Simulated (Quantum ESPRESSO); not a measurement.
## Sr2SeS (invented, CuAu-ordered zincblende type): band edges, effective masses and transport

How do electrons and holes move in Sr2SeS (invented, CuAu-ordered zincblende type)? Find the band edges, their curvature and the transport coefficients against doping.

Program: Quantum ESPRESSO 7.5. Level of theory: DFT LDA, scalar-relativistic, plane waves, GBRV ultrasoft pseudopotentials. Results are calculated unless marked as measured.

## 1. Set-up

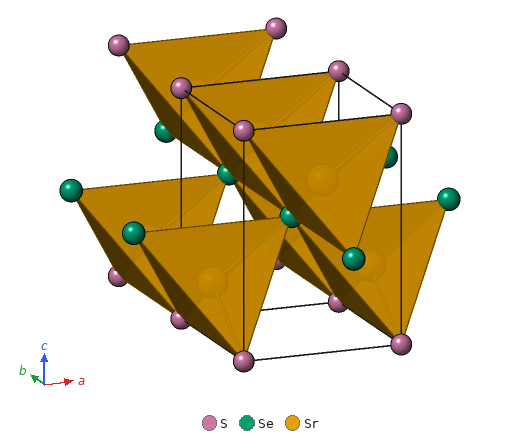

Start, viewed slightly off an axis; sulfur pink, selenium teal, strontium orange. 1×2×1 cells are drawn. Some periodic images of atoms are drawn too.

## 2. A first look on a coarse mesh

A cheap first run: it tells metal from semiconductor and sets the mesh and the occupations of what follows.

The input, probe.in:

```
 &control
    calculation='scf',
    prefix='x',
    outdir='./tmp',
    pseudo_dir='./pseudo',
    tprnfor=.true.,
    tstress=.true.,
    verbosity='high',
 /
 &system
    ibrav=0,
    nat=4,
    ntyp=3,
    ecutwfc=40.0,
    ecutrho=240.0,
    occupations='smearing',
    smearing='gaussian',
    degauss=0.01,
 /
 &electrons
    conv_thr=1.0d-07,
    mixing_beta=0.7,
    electron_maxstep=100,
 /
ATOMIC_SPECIES
 S      32.0600  S.upf
 Se     78.9710  Se.upf
 Sr     87.6200  Sr.upf
CELL_PARAMETERS angstrom
     4.939800000    0.000000000    0.000000000
     0.000000000    4.939800000    0.000000000
     0.000000000    0.000000000    6.985940000
ATOMIC_POSITIONS crystal
 S      0.000000000   0.000000000   0.000000000
 Se     0.500000000   0.500000000   0.500000000
 Sr     0.000000000   0.500000000   0.250000000
 Sr     0.500000000   0.000000000   0.750000000
K_POINTS automatic
 4 4 4 0 0 0
```

On the command line:

```console
OMP_NUM_THREADS=1 mpirun -n 4 pw.x -nk 4 -in probe.in > probe.out
```

The log of the run:

```text
Program PWSCF v.7.5

     This program is part of the open-source Quantum ESPRESSO suite
     for quantum simulation of materials; please cite
         "P. Giannozzi et al., J. Phys.:Condens. Matter 21 395502 (2009);
         "P. Giannozzi et al., J. Phys.:Condens. Matter 29 465901 (2017);
         "P. Giannozzi et al., J. Chem. Phys. 152 154105 (2020);
     in publications or presentations arising from this work. More details at

     Message from routine setup:
     using ibrav=0 with symmetry is DISCOURAGED, use correct ibrav instead

     G-vector sticks info
     --------------------
     sticks:   dense  smooth     PW     G-vecs:    dense   smooth      PW
     Sum        1653    1109    325                72125    39337    6257

     Using Slab Decomposition

     bravais-lattice index     =            0
     lattice parameter (alat)  =       9.3349  a.u.
     unit-cell volume          =    1150.3770 (a.u.)^3
     number of atoms/cell      =            4
     number of atomic types    =            3
     number of electrons       =        32.00
     number of Kohn-Sham states=           20
     kinetic-energy cutoff     =      40.0000  Ry
     charge density cutoff     =     240.0000  Ry
     scf convergence threshold =      1.0E-07
     mixing beta               =       0.7000
     number of iterations used =            8  plain     mixing
     Exchange-correlation= SLA  PZ   NOGX NOGC
                           (   1   1   0   0   0   0   0)

     celldm(1)=   9.334869  celldm(2)=   0.000000  celldm(3)=   0.000000
     celldm(4)=   0.000000  celldm(5)=   0.000000  celldm(6)=   0.000000

     crystal axes: (cart. coord. in units of alat)
               a(1) = (   1.000000   0.000000   0.000000 )
               a(2) = (   0.000000   1.000000   0.000000 )
               a(3) = (   0.000000   0.000000   1.414215 )

     reciprocal axes: (cart. coord. in units 2 pi/alat)
               b(1) = (  1.000000  0.000000  0.000000 )
               b(2) = (  0.000000  1.000000  0.000000 )
               b(3) = (  0.000000  0.000000  0.707106 )

     PseudoPot. # 1 for S  read from file:
     ./pseudo/S.upf
     Pseudo is Ultrasoft + core correction, Zval =  6.0
     Using radial grid of  907 points,  6 beta functions with:
                l(1) =   0
                l(2) =   0
                l(3) =   1
                l(4) =   1
                l(5) =   2
                l(6) =   2
     Q(r) pseudized with  8 coefficients,  rinner =    1.300   1.300   1.300
                                                       1.300   1.300

     PseudoPot. # 2 for Se read from file:
     ./pseudo/Se.upf
     Pseudo is Ultrasoft + core correction, Zval =  6.0
     Using radial grid of  877 points,  6 beta functions with:
                l(1) =   0
                l(2) =   0
                l(3) =   1
                l(4) =   1
                l(5) =   2
                l(6) =   2
     Q(r) pseudized with  8 coefficients,  rinner =    1.300   1.300   1.300
                                                       1.300   1.300

     PseudoPot. # 3 for Sr read from file:
     ./pseudo/Sr.upf
     Pseudo is Ultrasoft + core correction, Zval = 10.0
     Using radial grid of  883 points,  6 beta functions with:
                l(1) =   0
                l(2) =   0
                l(3) =   1
                l(4) =   1
                l(5) =   2
                l(6) =   2
     Q(r) pseudized with  6 coefficients,  rinner =    1.400   1.400   1.400
                                                       1.400   1.400

     atomic species   valence    mass     pseudopotential
     S                 6.00    32.06000     S ( 1.00)
     Se                6.00    78.97100     Se( 1.00)
     Sr               10.00    87.62000     Sr( 1.00)

      8 Sym. Ops. (no inversion) found

                                    s                        frac. trans.

      isym =  1     identity

 cryst.   s( 1) = (     1          0          0      )
                  (     0          1          0      )
                  (     0          0          1      )

 cart.    s( 1) = (  1.0000000  0.0000000  0.0000000 )
                  (  0.0000000  1.0000000  0.0000000 )
                  (  0.0000000  0.0000000  1.0000000 )

      isym =  2     180 deg rotation - cart. axis [0,0,1]

 cryst.   s( 2) = (    -1          0          0      )
                  (     0         -1          0      )
                  (     0          0          1      )

 cart.    s( 2) = ( -1.0000000  0.0000000  0.0000000 )
                  (  0.0000000 -1.0000000  0.0000000 )
                  (  0.0000000  0.0000000  1.0000000 )

      isym =  3     180 deg rotation - cart. axis [1,1,0]

 cryst.   s( 3) = (     0          1          0      )
                  (     1          0          0      )
                  (     0          0         -1      )

 cart.    s( 3) = (  0.0000000  1.0000000  0.0000000 )
                  (  1.0000000  0.0000000  0.0000000 )
                  (  0.0000000  0.0000000 -1.0000000 )

      isym =  4     180 deg rotation - cart. axis [1,-1,0]

 cryst.   s( 4) = (     0         -1          0      )
                  (    -1          0          0      )
                  (     0          0         -1      )

 cart.    s( 4) = (  0.0000000 -1.0000000  0.0000000 )
                  ( -1.0000000  0.0000000  0.0000000 )
                  (  0.0000000  0.0000000 -1.0000000 )

      isym =  5     inv. 180 deg rotation - cart. axis [0,1,0]

 cryst.   s( 5) = (     1          0          0      )
[...]
cart.    s( 5) = (  1.0000000  0.0000000  0.0000000 )
[...]
isym =  6     inv. 180 deg rotation - cart. axis [1,0,0]

 cryst.   s( 6) = (    -1          0          0      )
[...]
cart.    s( 6) = ( -1.0000000  0.0000000  0.0000000 )
[...]
isym =  7     inv.  90 deg rotation - cart. axis [0,0,-1]

 cryst.   s( 7) = (     0          1          0      )
                  (    -1          0          0      )
                  (     0          0         -1      )

 cart.    s( 7) = (  0.0000000 -1.0000000  0.0000000 )
                  (  1.0000000  0.0000000  0.0000000 )
                  (  0.0000000  0.0000000 -1.0000000 )

      isym =  8     inv.  90 deg rotation - cart. axis [0,0,1]

 cryst.   s( 8) = (     0         -1          0      )
                  (     1          0          0      )
                  (     0          0         -1      )

 cart.    s( 8) = (  0.0000000  1.0000000  0.0000000 )
                  ( -1.0000000  0.0000000  0.0000000 )
[...]
6.1957   6.2810   6.9244   6.9475

     occupation numbers
[...]
0.0000   0.0000   0.0000   0.0000

          k = 0.0000-0.5000-0.3536 (  4904 PWs)   bands (ev):

[...]
occupation numbers
[...]
k = 0.2500 0.2500 0.0000 (  4945 PWs)   bands (ev):

[...]
occupation numbers
[...]
k = 0.2500 0.2500 0.1768 (  4922 PWs)   bands (ev):

[...]
occupation numbers
[...]
k = 0.2500 0.2500-0.3536 (  4922 PWs)   bands (ev):

[...]
occupation numbers
[...]
k = 0.2500-0.5000 0.0000 (  4870 PWs)   bands (ev):

[...]
occupation numbers
[...]
k = 0.2500-0.5000 0.1768 (  4908 PWs)   bands (ev):

[...]
occupation numbers
[...]
k = 0.2500-0.5000-0.3536 (  4896 PWs)   bands (ev):

[...]
5.7861   5.8620   6.6702   6.7483

     occupation numbers
[...]
0.0000   0.0000   0.0000   0.0000

          k =-0.5000-0.5000 0.0000 (  4900 PWs)   bands (ev):

[...]
5.1377   5.2263   6.5464   6.5464

     occupation numbers
[...]
0.0000   0.0000   0.0000   0.0000

          k =-0.5000-0.5000 0.1768 (  4920 PWs)   bands (ev):

   -31.8256 -31.8256 -13.9806 -13.9200 -13.8975 -13.8736 -13.8736 -13.8606
    -8.2419  -7.5972   0.8546   0.8546   1.6108   1.6108   1.7461   1.7982
     5.1923   5.2941   6.5478   6.5479

     occupation numbers
     1.0000   1.0000   1.0000   1.0000   1.0000   1.0000   1.0000   1.0000
     1.0000   1.0000   1.0000   1.0000   1.0000   1.0000   1.0000   1.0000
     0.0000   0.0000   0.0000   0.0000

          k =-0.5000-0.5000-0.3536 (  4936 PWs)   bands (ev):

   -31.8257 -31.8257 -13.9744 -13.9132 -13.9039 -13.8738 -13.8738 -13.8675
    -8.2420  -7.5973   1.1223   1.1223   1.3008   1.3008   1.7366   1.7903
     5.2485   5.3646   6.5502   6.5502

     occupation numbers
     1.0000   1.0000   1.0000   1.0000   1.0000   1.0000   1.0000   1.0000
     1.0000   1.0000   1.0000   1.0000   1.0000   1.0000   1.0000   1.0000
     0.0000   0.0000   0.0000   0.0000

     the Fermi energy is     3.3796 ev

!    total energy              =    -208.20208816 Ry
     estimated scf accuracy    <       0.00000008 Ry
     smearing contrib. (-TS)   =      -0.00000000 Ry
     internal energy E=F+TS    =    -208.20208816 Ry

     The total energy is F=E-TS. E is the sum of the following terms:
     one-electron contribution =     -64.35242493 Ry
     hartree contribution      =      39.22886608 Ry
     xc contribution           =     -74.03434933 Ry
     ewald contribution        =    -109.04417998 Ry

     convergence has been achieved in   9 iterations

     negative rho (up, down):  1.288E-01 0.000E+00

     Forces acting on atoms (cartesian axes, Ry/au):

     atom    1 type  1   force =     0.00000000    0.00000000    0.00000000
     atom    2 type  2   force =     0.00000000    0.00000000    0.00000000
     atom    3 type  3   force =     0.00000000    0.00000000   -0.01728945
     atom    4 type  3   force =     0.00000000    0.00000000    0.01728945
     The non-local contrib.  to forces
     atom    1 type  1   force =     0.00000000    0.00000000    0.00000000
     atom    2 type  2   force =     0.00000000    0.00000000    0.00000000
     atom    3 type  3   force =     0.00000000    0.00000000   -0.00994194
     atom    4 type  3   force =     0.00000000    0.00000000    0.00994194
     The ionic contribution  to forces
     atom    1 type  1   force =    -0.00000000   -0.00000000    0.00000000
     atom    2 type  2   force =     0.00000000    0.00000000   -0.00000000
     atom    3 type  3   force =    -0.00000000   -0.00000000   -0.00000000
     atom    4 type  3   force =    -0.00000000    0.00000000    0.00000000
     The local contribution  to forces
     atom    1 type  1   force =    -0.00000000   -0.00000000   -0.00000000
     atom    2 type  2   force =     0.00000000    0.00000000    0.00000000
     atom    3 type  3   force =    -0.00000000    0.00000000   -0.00822875
     atom    4 type  3   force =     0.00000000    0.00000000    0.00822875
     The core correction contribution to forces
[...]
The Hubbard contrib.    to forces
     atom    1 type  1   force =     0.00000000    0.00000000    0.00000000
     atom    2 type  2   force =     0.00000000    0.00000000    0.00000000
     atom    3 type  3   force =     0.00000000    0.00000000    0.00000000
     atom    4 type  3   force =     0.00000000    0.00000000    0.00000000
     The SCF correction term to forces
     atom    1 type  1   force =     0.00000000   -0.00000000    0.00000000
     atom    2 type  2   force =     0.00000000    0.00000000   -0.00000000
     atom    3 type  3   force =     0.00000000   -0.00000000    0.00018797
     atom    4 type  3   force =    -0.00000000   -0.00000000   -0.00018797

     Total force =     0.024451     Total SCF correction =     0.000266

     Computing stress (Cartesian axis) and pressure

     negative rho (up, down):  1.288E-01 0.000E+00
          total   stress  (Ry/bohr**3)                   (kbar)     P=      -38.39
  -0.00026085   0.00000000   0.00000000          -38.37        0.00        0.00
   0.00000000  -0.00026085   0.00000000            0.00      -38.37        0.00
   0.00000000   0.00000000  -0.00026115            0.00        0.00      -38.42

     kinetic stress (kbar)   4691.81      0.00      0.00
                                0.00   4691.81      0.00
                                0.00      0.00   4691.70

     local   stress (kbar)  -4600.34     -0.00     -0.00
                               -0.00  -4600.34     -0.00
                               -0.00     -0.00  -4600.26

     nonloc. stress (kbar)   4383.23      0.00      0.00
                                0.00   4383.23      0.00
                                0.00      0.00   4383.24

     hartree stress (kbar)   1672.15      0.00      0.00
                                0.00   1672.15      0.00
                                0.00      0.00   1672.12

     exc-cor stress (kbar)   4758.64      0.00      0.00
                                0.00   4758.64      0.00
                                0.00      0.00   4758.64

     corecor stress (kbar)  -6295.83      0.00     -0.00
                                0.00  -6295.83      0.00
                               -0.00      0.00  -6295.84

     ewald   stress (kbar)  -4648.03     -0.00      0.00
                               -0.00  -4648.03      0.00
                                0.00      0.00  -4648.02

     hubbard stress (kbar)      0.00      0.00      0.00
                                0.00      0.00      0.00
                                0.00      0.00      0.00

     DFT-D   stress (kbar)      0.00      0.00      0.00
[...]
XDM     stress (kbar)      0.00      0.00      0.00
[...]
dft-nl  stress (kbar)      0.00      0.00      0.00
                                0.00      0.00      0.00
                                0.00      0.00      0.00

     TS-vdW  stress (kbar)      0.00      0.00      0.00
                                0.00      0.00      0.00
                                0.00      0.00      0.00

     MDB     stress (kbar)      0.00      0.00      0.00
                                0.00      0.00      0.00
                                0.00      0.00      0.00

     3D-RISM stress (kbar)      0.00      0.00      0.00
                                0.00      0.00      0.00
                                0.00      0.00      0.00

     Writing all to output data dir ./tmp/x.save/ :
     XML data file, charge density, pseudopotentials, collected wavefunctions

   JOB DONE.
```

Wall time 15 s (4 MPI ranks of Arm Neoverse V1, shared host); peak memory 0.15 GiB; 59 s of CPU time.

A gap read on the k-mesh alone can miss the band edges.

This step gave:

| Quantity | Value |
| --- | --- |
| free energy | -2832.7337 eV |
| energy per atom | -708.1834 eV |
| volume per atom | 42.62 Å³ |
| pressure | -3.839 GPa |
| gap on the ground-state mesh | 2.379 eV |

Force by atom:

```tsv
atom	x (eV/Å)	y (eV/Å)	z (eV/Å)	size
S1	0.000	0.000	0.000	0.000
Se2	0.000	0.000	0.000	0.000
Sr3	0.000	0.000	-0.445	0.445
Sr4	0.000	0.000	0.445	0.445
```

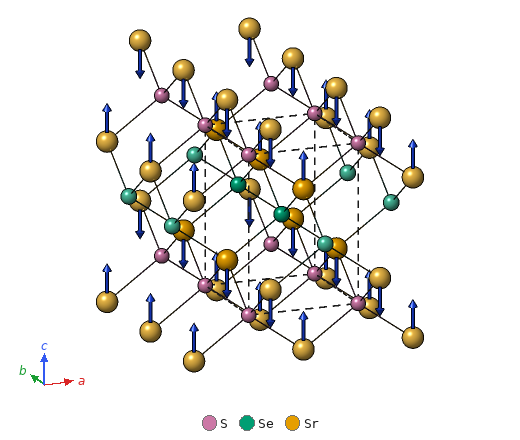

Force as arrows, the longest 0.445 eV/Å. 1×2×1 cells are drawn. Some periodic images of atoms are drawn too.

The cell starts stretched (-3.8 GPa), and the mesh shows a gap of 2.38 eV.

(Continued in part 2 of 6.)

[Launcher and loader lines and one remark on files are left out of these logs.]

[Logs are printed without paths, hosts, clocks, repeated set-up lines and the standing remarks that a program may print on its own settings, such as how far it seeks lower states.]

[Hosts, paths, dates, database ids (printed as entryN), source tags and the programs' standing remarks are cut or masked in the printed files.]
